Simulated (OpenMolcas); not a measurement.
# doublet SiF3 at 3 levels

Wanted: a comparison of 3 runs (UM06-2X/STO-3G, UPBE/STO-3G, UPBE0/STO-3G) of doublet SiF3. 

The calculation is run with OpenMolcas 26.06.

## Step 1: Starting point

SiF3: 4 atoms, total charge 0, spin state doublet. SMILES of the parent species: `F[Si-](F)F`. The shape is that of a GFN2-xTB optimisation. That shape belongs to the parent species and isn't relaxed for this state.

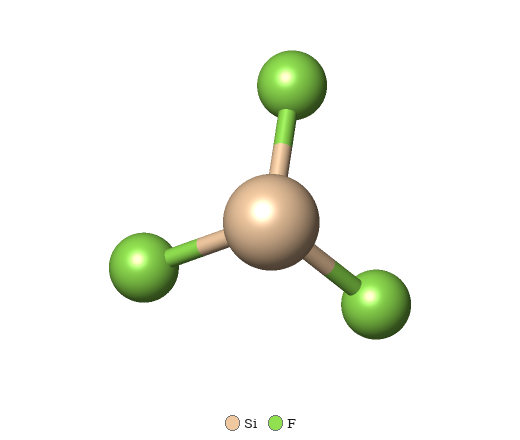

Viewed from a chosen angle; silicon light orange, fluorine green.

## Step 2: The energy at UM06-2X/STO-3G (run 1)

Input file input.xyz:

```xyz
4

Si    -0.004470     0.005770     0.685050
F      1.428310    -0.030960    -0.216950
F     -0.687310     1.250250    -0.242810
F     -0.736530    -1.225060    -0.225300
```

Input file test.input:

```
&gateway
  baslib=$CurrDir
  coord=input.xyz
  basis=STO-3G
  group=NoSym

&seward
  gridinput
  Grid=UltraFine
  End of Grid

&scf
  uhf
  spin=2
  ksdft=M062X
  thresholds=1e-10 1e-07 1e-07 1e-05
  prorbitals=1 1
```

The basis set STO-3G is read from a file made from the Basis Set Exchange's data (not shown).

The run is started by

```
$ export MOLCAS_MEM=1860
$ pymolcas test.input > test.log
```

Log:

```text
--- Start Module: gateway ---
[...]
--- Stop Module: gateway /rc=_RC_ALL_IS_WELL_ ---
--- Start Module: seward ---
[...]
      Basis functions           24
--- Stop Module: seward /rc=_RC_ALL_IS_WELL_ ---
--- Start Module: scf ---
[...]
       Convergence after  16 Iterations
[...]
::    Total KS-DFT energy                            -581.3175616007
[...]
      Total spin, S                                     0.5041563186
[...]
      Total electronic charge=   41.000000
      Total            charge=   -0.000000
[...]
      Dipole Moment (debye):
      Origin of the operator (angstrom)=   -0.0005    0.0006    0.0724
                   X= -1.0039E-02               Y=  1.9376E-02               Z=  2.0565E+00           Total=  2.0566E+00
      Quadrupole Moment (debye*angstrom):
[...]
--- Stop Module: scf /rc=_RC_ALL_IS_WELL_ ---
[...]
```

Run time: 9.3 s. Hardware: 1 thread of Arm Neoverse V1, shared host; peak memory 0.37 GiB.

## Step 3: The energy at UPBE/STO-3G (run 2)

input.xyz is that of step 2.

Input file test.input:

```
&gateway
  baslib
  $CurrDir
  coord
  input.xyz
  basis
  STO-3G
  group
  NoSym

&seward
  gridinput
  Grid=UltraFine
  End of Grid

&scf
  uhf
  spin
  2
  ksdft
  PBE
  thresholds
  1e-10 1e-07 1e-07 1e-05
  prorbitals
  1 1
```

The basis set STO-3G is read from a file made from the Basis Set Exchange's data (not shown).

The run is started by

```
$ export MOLCAS_MEM=1860
$ pymolcas test.input > test.log
```

Log:

```text
--- Start Module: gateway ---
[...]
--- Stop Module: gateway /rc=_RC_ALL_IS_WELL_ ---
--- Start Module: seward ---
[...]
      Basis functions           24
--- Stop Module: seward /rc=_RC_ALL_IS_WELL_ ---
--- Start Module: scf ---
[...]
       Convergence after  19 Iterations
[...]
::    Total KS-DFT energy                            -580.8711692663
[...]
      Total spin, S                                     0.5006104433
[...]
      Total electronic charge=   41.000000
      Total            charge=   -0.000000
[...]
      Dipole Moment (debye):
      Origin of the operator (angstrom)=   -0.0005    0.0006    0.0724
                   X= -4.3907E-03               Y=  1.2155E-02               Z=  1.1801E+00           Total=  1.1802E+00
      Quadrupole Moment (debye*angstrom):
[...]
--- Stop Module: scf /rc=_RC_ALL_IS_WELL_ ---
[...]
```

Wall time 7.5 s (1 thread of Arm Neoverse V1, shared host); peak memory 0.37 GiB.

## Step 4: A single-point energy at UPBE0/STO-3G (run 3)

input.xyz is that of step 3.

Input file test.input:

```
&GATEWAY
 BasLib = $CurrDir
 Coord = input.xyz
 Basis = STO-3G
 Group = NoSym

&SEWARD
 GridInput
 Grid=UltraFine
 End of Grid

&SCF
 UHF
 Spin = 2
 KSDFT = PBE0
 Thresholds = 1e-10 1e-07 1e-07 1e-05
 PrOrbitals = 1 1
```

The basis set STO-3G is read from a file made from the Basis Set Exchange's data (not shown).

The run is started by

```
$ export MOLCAS_MEM=1860
$ pymolcas test.input > test.log
```

Log:

```text
--- Start Module: gateway ---
[...]
--- Stop Module: gateway /rc=_RC_ALL_IS_WELL_ ---
--- Start Module: seward ---
[...]
      Basis functions           24
--- Stop Module: seward /rc=_RC_ALL_IS_WELL_ ---
--- Start Module: scf ---
[...]
       Convergence after  14 Iterations
[...]
::    Total KS-DFT energy                            -580.9525395871
[...]
      Total spin, S                                     0.5032204285
[...]
      Total electronic charge=   41.000000
      Total            charge=   -0.000000
[...]
      Dipole Moment (debye):
      Origin of the operator (angstrom)=   -0.0005    0.0006    0.0724
                   X= -8.0507E-03               Y=  1.6494E-02               Z=  1.7025E+00           Total=  1.7026E+00
      Quadrupole Moment (debye*angstrom):
[...]
--- Stop Module: scf /rc=_RC_ALL_IS_WELL_ ---
[...]
```

Run time: 6.3 s. Hardware: 1 thread of Arm Neoverse V1, shared host; peak memory 0.37 GiB.

## Step 5: All runs side by side

```csv
run,level,energy (Eh),dipole moment (D),HOMO energy (eV),LUMO energy (eV),wall time
1,UM06-2X/STO-3G,-581.317562,2.06,-5.44,0.22,9.3 s
2,UPBE/STO-3G,-580.871169,1.18,-2.10,-1.16,7.5 s
3,UPBE0/STO-3G,-580.952540,1.70,-4.02,-0.57,6.3 s
```

## Step 6: What came out

| quantity | value |
| --- | --- |
| run 3: total energy | -580.95254 Eh |
| run 3: dipole moment | 1.70 D |
| run 3: HOMO energy (highest over α and β) | -4.02 eV |
| run 3: LUMO energy (lowest over α and β) | -0.57 eV |
| run 3: ⟨S²⟩ | 0.756 |

In words: The dipole moment runs from 1.18 D (UPBE/STO-3G) to 2.06 D (UM06-2X/STO-3G). Totals of different functionals can't be ranked against each other. In runs 1, 2, 3 the basis is minimal, so dipoles, gaps and forces are rough. All runs together took 23 s, the longest 9.3 s.
